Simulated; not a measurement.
HgMo: geometry relaxation (part 1 of 2)

System: HgMo (P4/mmm, 2 atoms in the cell).
Method: DFT, LDA, plane waves, PAW, no spin polarisation.

The structure was made by swapping elements on the sites of another compound; it need not be a known phase.

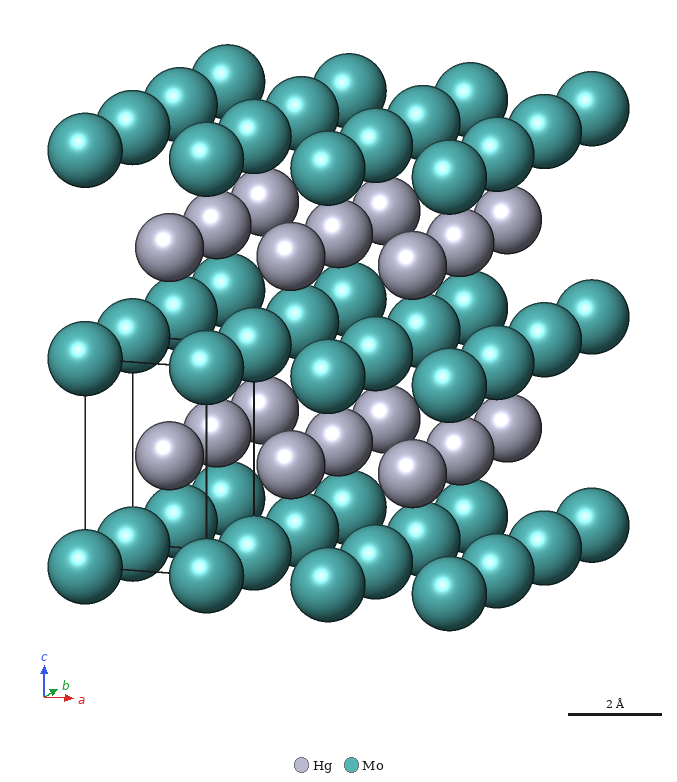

**Figure 1.** The starting structure (spheres-only view of the cell of the calculation, repeated 3 × 3 × 2, seen slightly off an axis).

## The input
```yaml
crystal:
  lattice:
    - [2.8061828839, 0.0, 0.0]
    - [0.0, 2.8061828839, 0.0]
    - [0.0, 0.0, 4.5634747589]
  atoms:
    - { symbol: Hg, position: [0.5, 0.5, 0.5] }
    - { symbol: Mo, position: [0.0, 0.0, 0.0] }
basis:
  ecutwfc: 420
kpoints:
  mp_grid: { grid: [20, 20, 12] }
hamiltonian:
  xc: lda
scf:
  occupations: { method: gaussian, width: 0.1 }
  initial_density: { chi_scale: 0.1 }
output:
  forces: true
  eigenvalues: true
  stress: true
relax:
  adjacent_minimum: "off"
  f_tol: 0.01
  max_steps: 80
  cell: { stress_tol: 0.05 }
```

Run on 1 thread of Intel Xeon (Granite Rapids), 192 GiB of memory available, shared host.

Run as:
```bash
dft run input.yaml --threads 1 --pin off --max-ram 2560MiB --backend cpu --events-out ev --progress --plain --runs-dir out
```

## Log
```
Engine: dft, x86_64-unknown-linux-gnu
Pseudopotentials: kind: paw
Pseudopotential: Hg, paw, valence charge 20, recommended cutoff 420 eV (normal), Hg.paw
Pseudopotential: Mo, paw, valence charge 14, recommended cutoff 420 eV (normal), Mo.paw
Functional definition: SPW92
  exchange = slater_x
  correlation = pw_c
Crystal: 2 atoms, lattice volume = 35.936 Å³
Basis set: ecut = 420 eV, 699 PW (Γ)
Bands: 21, of which v1, the nominal top of the filled ones, is band 17 counted from 1 (16 counted from 0)
Symmetry: 16 space group operations
Space group: P4/mmm (ITA 123), of the structure as read, at distance tolerance 3.3e-5 Å
k-points: 462 of 4800
Non-local potential: Hg, projectors of the file, l = 0: 3, l = 1: 2, l = 2: 2, l = 3: 1
Non-local potential: Mo, projectors of the file, l = 0: 3, l = 1: 2, l = 2: 2, l = 3: 1
PAW form: soft (Blöchl's): semilocal exchange-correlation on the pseudo side does not see the compensation charge
PAW frozen core: Hg, regenerated for the run's functional, and the local potential with it (the file was generated under x = pbe(κ = 0.804, μ = 0.2195149727645171), c = pbe(β = 0.06672455060314922))
PAW frozen core: Mo, regenerated for the run's functional, and the local potential with it (the file was generated under x = pbe(κ = 0.804, μ = 0.2195149727645171), c = pbe(β = 0.06672455060314922))
PAW one-centre angular grid: Hg, 590 points (default); XC on 64 Gauss nodes
PAW one-centre angular grid: Mo, 590 points (default); XC on 64 Gauss nodes
Initial density: superposition of atomic densities (chi_scale 0.1, normalization cell, long waves kept (reshape's long-wave potential 0.00 eV rms))
Initial wavefunctions: pseudopotential atomic-orbital guess
Functional: x = slater, c = lda
SCF iter   1: F=—  HF=-18365.056196 eV  |F-HF|=—  |Δ(HF+E_count)|=         —  Δρ=7.99e-2  dr2=2.44e0  ethr=3.10e-3  ⟨swp⟩=4.2  Hψ=36603  notcnv=0
preconditioner: auto → Kerker (q_TF=auto, 2.703 Å⁻¹)  [metal: Δε(μ)=0.007 eV  Ē_g=8.262 eV  σ=0.100 eV  W_gap=0.04  n_scr=14 (ndim 8)  ℏωp=26.3 eV  f_vac=0.000  D(μ)=1.69/eV (n_scr^D=16)]
SCF iter   2: F=—  HF=-18364.418603 eV  |F-HF|=—  |Δ(HF+E_count)|=   6.38e-1  Δρ=4.08e-2  dr2=6.37e-1  ethr=3.10e-3  ⟨swp⟩=2.0  Hψ=16465  notcnv=0  defer=12
SCF iter   3: F=—  HF=-18364.201555 eV  |F-HF|=—  |Δ(HF+E_count)|=   2.17e-1  Δρ=9.12e-3  dr2=4.42e-2  ethr=1.87e-3  ⟨swp⟩=2.0  Hψ=15296  notcnv=0  defer=12
SCF iter   4: F=—  HF=-18364.191477 eV  |F-HF|=—  |Δ(HF+E_count)|=   1.01e-2  Δρ=1.88e-3  dr2=3.58e-3  ethr=1.30e-4  ⟨swp⟩=1.0  Hψ=13410  notcnv=0  defer=5
SCF iter   5: F=—  HF=-18364.190388 eV  |F-HF|=—  |Δ(HF+E_count)|=   1.09e-3  Δρ=5.86e-4  dr2=2.17e-4  ethr=1.05e-5  ⟨swp⟩=2.1  Hψ=12167  notcnv=0  defer=5
SCF iter   6: F=—  HF=-18364.190320 eV  |F-HF|=—  |Δ(HF+E_count)|=   6.87e-5  Δρ=2.32e-4  dr2=2.29e-5  ethr=6.39e-7  ⟨swp⟩=2.0  Hψ=13785  notcnv=0  defer=5
SCF iter   7: F=—  HF=-18364.190310 eV  |F-HF|=—  |Δ(HF+E_count)|=   1.02e-5  Δρ=4.88e-5  dr2=9.56e-7  ethr=6.73e-8  ⟨swp⟩=2.1  Hψ=13790  notcnv=0  defer=5
SCF iter   8: F=-18364.190309 eV  HF=-18364.190309 eV  |F-HF|=1.99e-8  |Δ(HF+E_count)|=   1.38e-7  Δρ=1.19e-5  dr2=4.40e-8  ethr=2.94e-10  ⟨swp⟩=5.3  Hψ=39613  notcnv=0
SCF 1 converged in 8 iterations: F = -18364.190309 eV  dr2 = 4.40e-8
  greatest PAW one-centre occupation: 1.000 electrons in one spin orbital (limit 2), on the Hg atom at site 0 (counted from 0), in its partial waves of l = 0
relax step   1: F+E_penalty+E_count = -18364.19030943 eV  Δ(F+E_penalty+E_count) = +0.000e0 eV  max|allowed force component| = 3.451e-30 eV/Å  Δτ_max = 0.0000 Å  P = -11.038 GPa  Ω = 35.936 Å³  (8 SCF iters, dr2 threshold 1.00e-7 eV, accepted)
Crystal: 2 atoms, lattice volume = 31.747 Å³
Basis set: ecut = 420 eV, 643 PW (Γ)
Initial density: handed on by an earlier stage of this run
Initial wavefunctions: those handed on with the density
iter 1 solved again at ethr=3.70e-4 eV; its pass at ethr=3.10e-3 eV (dr2=1.26e-1 eV) is discarded
SCF iter   1: F=—  HF=-18364.231329 eV  |F-HF|=—  |Δ(HF+E_count)|=         —  Δρ=1.32e-2  dr2=1.25e-1  ethr=3.70e-4  ⟨swp⟩=1.0  Hψ=50775  notcnv=0
preconditioner: auto → Kerker (q_TF=auto, 2.760 Å⁻¹)  [metal: Δε(μ)=0.004 eV  Ē_g=9.006 eV  σ=0.100 eV  W_gap=0.02  n_scr=14 (ndim 8)  ℏωp=28.0 eV  f_vac=0.000  D(μ)=1.63/eV (n_scr^D=16)]
SCF iter   2: F=—  HF=-18364.209272 eV  |F-HF|=—  |Δ(HF+E_count)|=   2.21e-2  Δρ=5.82e-3  dr2=2.73e-2  ethr=3.68e-4  ⟨swp⟩=1.6  Hψ=10090  notcnv=0
SCF iter   3: F=—  HF=-18364.203312 eV  |F-HF|=—  |Δ(HF+E_count)|=   5.96e-3  Δρ=2.30e-3  dr2=2.74e-3  ethr=8.02e-5  ⟨swp⟩=1.1  Hψ=13177  notcnv=0
SCF iter   4: F=—  HF=-18364.202518 eV  |F-HF|=—  |Δ(HF+E_count)|=   7.94e-4  Δρ=3.68e-4  dr2=7.33e-5  ethr=8.07e-6  ⟨swp⟩=2.2  Hψ=14409  notcnv=0
SCF iter   5: F=—  HF=-18364.202502 eV  |F-HF|=—  |Δ(HF+E_count)|=   1.60e-5  Δρ=1.21e-4  dr2=5.23e-6  ethr=2.15e-7  ⟨swp⟩=2.0  Hψ=13628  notcnv=0
SCF iter   6: F=—  HF=-18364.202501 eV  |F-HF|=—  |Δ(HF+E_count)|=   1.25e-6  Δρ=2.46e-5  dr2=2.24e-7  ethr=1.54e-8  ⟨swp⟩=2.2  Hψ=14542  notcnv=0
SCF iter   7: F=-18364.202501 eV  HF=-18364.202501 eV  |F-HF|=1.06e-8  |Δ(HF+E_count)|=   5.69e-8  Δρ=7.32e-6  dr2=1.99e-8  ethr=5.88e-10  ⟨swp⟩=4.9  Hψ=36469  notcnv=0
SCF 2 converged in 7 iterations: F = -18364.202501 eV  dr2 = 1.99e-8
relax step   2: F+E_penalty+E_count = -18364.20250111 eV  Δ(F+E_penalty+E_count) = -1.219e-2 eV  max|allowed force component| = 1.410e-28 eV/Å  Δτ_max = 0.0000 Å  P = +13.534 GPa  Ω = 31.747 Å³  energy of the carried Pulay correction = +8.647e-4 eV  (7 SCF iters, dr2 threshold 2.00e-7 eV, accepted)
Crystal: 2 atoms, lattice volume = 33.883 Å³
Basis set: ecut = 420 eV, 667 PW (Γ)
iter 1 solved again at ethr=1.36e-4 eV; its pass at ethr=3.10e-3 eV (dr2=4.62e-2 eV) is discarded
SCF iter   1: F=—  HF=-18364.287284 eV  |F-HF|=—  |Δ(HF+E_count)|=         —  Δρ=7.29e-3  dr2=4.64e-2  ethr=1.36e-4  ⟨swp⟩=1.0  Hψ=50059  notcnv=0
preconditioner: auto → Kerker (q_TF=auto, 2.730 Å⁻¹)  [metal: Δε(μ)=0.010 eV  Ē_g=8.787 eV  σ=0.100 eV  W_gap=0.05  n_scr=14 (ndim 8)  ℏωp=27.1 eV  f_vac=0.000  D(μ)=1.61/eV (n_scr^D=16)]
SCF iter   2: F=—  HF=-18364.279375 eV  |F-HF|=—  |Δ(HF+E_count)|=   7.91e-3  Δρ=3.30e-3  dr2=1.10e-2  ethr=1.36e-4  ⟨swp⟩=1.0  Hψ=9717  notcnv=0
SCF iter   3: F=—  HF=-18364.277016 eV  |F-HF|=—  |Δ(HF+E_count)|=   2.36e-3  Δρ=1.33e-3  dr2=1.06e-3  ethr=3.22e-5  ⟨swp⟩=1.9  Hψ=11265  notcnv=0
SCF iter   4: F=—  HF=-18364.276700 eV  |F-HF|=—  |Δ(HF+E_count)|=   3.16e-4  Δρ=2.30e-4  dr2=4.01e-5  ethr=3.12e-6  ⟨swp⟩=2.5  Hψ=17452  notcnv=0
SCF iter   5: F=—  HF=-18364.276693 eV  |F-HF|=—  |Δ(HF+E_count)|=   6.83e-6  Δρ=6.00e-5  dr2=1.28e-6  ethr=1.18e-7  ⟨swp⟩=2.0  Hψ=12106  notcnv=0
SCF iter   6: F=-18364.276693 eV  HF=-18364.276693 eV  |F-HF|=9.10e-9  |Δ(HF+E_count)|=   3.46e-7  Δρ=1.08e-5  dr2=3.50e-8  ethr=5.88e-10  ⟨swp⟩=5.2  Hψ=39019  notcnv=0
SCF 3 converged in 6 iterations: F = -18364.276693 eV  dr2 = 3.50e-8
relax step   3: F+E_penalty+E_count = -18364.27669313 eV  Δ(F+E_penalty+E_count) = -7.419e-2 eV  max|allowed force component| = 3.096e-29 eV/Å  Δτ_max = 0.0000 Å  P = -1.408 GPa  Ω = 33.883 Å³  energy of the carried Pulay correction = +4.097e-4 eV  (6 SCF iters, dr2 threshold 2.00e-7 eV, accepted)
Crystal: 2 atoms, lattice volume = 33.653 Å³
iter 1 solved again at ethr=1.07e-6 eV; its pass at ethr=3.10e-3 eV (dr2=3.65e-4 eV) is discarded
SCF iter   1: F=—  HF=-18364.278697 eV  |F-HF|=—  |Δ(HF+E_count)|=         —  Δρ=8.24e-4  dr2=3.67e-4  ethr=1.07e-6  ⟨swp⟩=2.4  Hψ=49029  notcnv=0
preconditioner: auto → Kerker (q_TF=auto, 2.733 Å⁻¹)  [metal: Δε(μ)=0.001 eV  Ē_g=8.707 eV  σ=0.100 eV  W_gap=0.00  n_scr=14 (ndim 8)  ℏωp=27.2 eV  f_vac=0.000  D(μ)=1.71/eV (n_scr^D=16)]
SCF iter   2: F=—  HF=-18364.278626 eV  |F-HF|=—  |Δ(HF+E_count)|=   7.08e-5  Δρ=3.58e-4  dr2=6.30e-5  ethr=1.07e-6  ⟨swp⟩=2.3  Hψ=13443  notcnv=0
SCF iter   3: F=—  HF=-18364.278611 eV  |F-HF|=—  |Δ(HF+E_count)|=   1.48e-5  Δρ=1.24e-4  dr2=4.64e-6  ethr=1.85e-7  ⟨swp⟩=2.2  Hψ=12268  notcnv=0
SCF iter   4: F=-18364.278610 eV  HF=-18364.278610 eV  |F-HF|=8.59e-8  |Δ(HF+E_count)|=   8.85e-7  Δρ=2.00e-5  dr2=1.36e-7  ethr=5.88e-10  ⟨swp⟩=3.0  Hψ=38929  notcnv=0
SCF 4 converged in 4 iterations: F = -18364.278610 eV  dr2 = 1.36e-7
relax step   4: F+E_penalty+E_count = -18364.27861039 eV  Δ(F+E_penalty+E_count) = -1.917e-3 eV  max|allowed force component| = 3.155e-30 eV/Å  Δτ_max = 0.0000 Å  P = -0.155 GPa  Ω = 33.653 Å³  energy of the carried Pulay correction = +4.567e-4 eV  (4 SCF iters, dr2 threshold 2.00e-7 eV, accepted)
Crystal: 2 atoms, lattice volume = 33.609 Å³
Basis set: ecut = 420 eV, 659 PW (Γ)
iter 1 solved again at ethr=5.09e-7 eV; its pass at ethr=3.10e-3 eV (dr2=1.73e-4 eV) is discarded
SCF iter   1: F=—  HF=-18364.279036 eV  |F-HF|=—  |Δ(HF+E_count)|=         —  Δρ=4.80e-4  dr2=5.42e-5  ethr=5.09e-7  ⟨swp⟩=2.5  Hψ=51289  notcnv=0
preconditioner: auto → Kerker (q_TF=auto, 2.734 Å⁻¹)  [metal: Δε(μ)=0.001 eV  Ē_g=8.723 eV  σ=0.100 eV  W_gap=0.01  n_scr=14 (ndim 8)  ℏωp=27.2 eV  f_vac=0.000  D(μ)=1.74/eV (n_scr^D=16)]
SCF iter   2: F=—  HF=-18364.279023 eV  |F-HF|=—  |Δ(HF+E_count)|=   1.25e-5  Δρ=2.56e-4  dr2=1.74e-5  ethr=1.59e-7  ⟨swp⟩=2.2  Hψ=12763  notcnv=0
SCF iter   3: F=—  HF=-18364.279018 eV  |F-HF|=—  |Δ(HF+E_count)|=   4.88e-6  Δρ=5.74e-5  dr2=1.96e-6  ethr=5.12e-8  ⟨swp⟩=2.1  Hψ=12107  notcnv=0
SCF iter   4: F=-18364.279018 eV  HF=-18364.279018 eV  |F-HF|=1.07e-7  |Δ(HF+E_count)|=   6.36e-7  Δρ=1.63e-5  dr2=1.53e-7  ethr=5.88e-10  ⟨swp⟩=3.0  Hψ=37274  notcnv=0
SCF 5 converged in 4 iterations: F = -18364.279018 eV  dr2 = 1.53e-7
relax step   5: F+E_penalty+E_count = -18364.27901764 eV  Δ(F+E_penalty+E_count) = -4.072e-4 eV  max|allowed force component| = 3.155e-30 eV/Å  Δτ_max = 0.0000 Å  P = -0.006 GPa  Ω = 33.609 Å³  energy of the carried Pulay correction = +4.651e-4 eV  (4 SCF iters, dr2 threshold 2.00e-7 eV, accepted)
Initial wavefunctions: pseudopotential atomic-orbital guess (no wavefunctions were taken with the density)
iter 1 solved again at ethr=2.02e-8 eV; its pass at ethr=3.10e-3 eV (dr2=6.88e-6 eV) is discarded
SCF iter   1: F=—  HF=-18364.278536 eV  |F-HF|=—  |Δ(HF+E_count)|=         —  Δρ=1.34e-4  dr2=1.10e-6  ethr=2.02e-8  ⟨swp⟩=3.1  Hψ=65304  notcnv=0
preconditioner: auto → Kerker (q_TF=auto, 2.734 Å⁻¹)  [metal: Δε(μ)=0.002 eV  Ē_g=8.725 eV  σ=0.100 eV  W_gap=0.01  n_scr=14 (ndim 8)  ℏωp=27.2 eV  f_vac=0.000  D(μ)=1.74/eV (n_scr^D=16)]
SCF iter   2: F=—  HF=-18364.278536 eV  |F-HF|=—  |Δ(HF+E_count)|=   2.57e-7  Δρ=6.81e-5  dr2=2.65e-7  ethr=3.23e-9  ⟨swp⟩=2.6  Hψ=15772  notcnv=0
SCF iter   3: F=—  HF=-18364.278536 eV  |F-HF|=—  |Δ(HF+E_count)|=   4.32e-9  Δρ=1.15e-5  dr2=2.08e-8  ethr=7.78e-10  ⟨swp⟩=3.0  Hψ=16950  notcnv=0
SCF iter   4: F=—  HF=-18364.278536 eV  |F-HF|=—  |Δ(HF+E_count)|=   3.84e-9  Δρ=1.99e-6  dr2=2.63e-9  ethr=6.11e-11  ⟨swp⟩=2.2  Hψ=12159  notcnv=0
SCF iter   5: F=—  HF=-18364.278536 eV  |F-HF|=—  |Δ(HF+E_count)|=  6.91e-10  Δρ=5.30e-7  dr2=2.07e-10  ethr=7.73e-12  ⟨swp⟩=2.3  Hψ=11897  notcnv=0
SCF iter   6: F=-18364.278536 eV  HF=-18364.278536 eV  |F-HF|=3.64e-12  |Δ(HF+E_count)|=  5.46e-11  Δρ=1.58e-7  dr2=6.19e-12  ethr=1.00e-12  ⟨swp⟩=4.2  Hψ=42872  notcnv=0
SCF 6 converged in 6 iterations: F = -18364.278536 eV  dr2 = 6.19e-12
relax step   6: F+E_penalty+E_count = -18364.27853596 eV  Δ(F+E_penalty+E_count) = +4.817e-4 eV  max|allowed force component| = 3.353e-30 eV/Å  Δτ_max = 0.0000 Å  P = -0.005 GPa  Ω = 33.609 Å³  stress off target by 9.20e-3 GPa  SCF on the basis re-selected at this cell (its energy is not comparable with the rows above)  (6 SCF iters)
```

Cost: the run behind this (2 atoms in its input) took 48 s of wall time on one thread of Intel Xeon 6975P-C (Granite Rapids). The machine was shared, and the program was a development build.
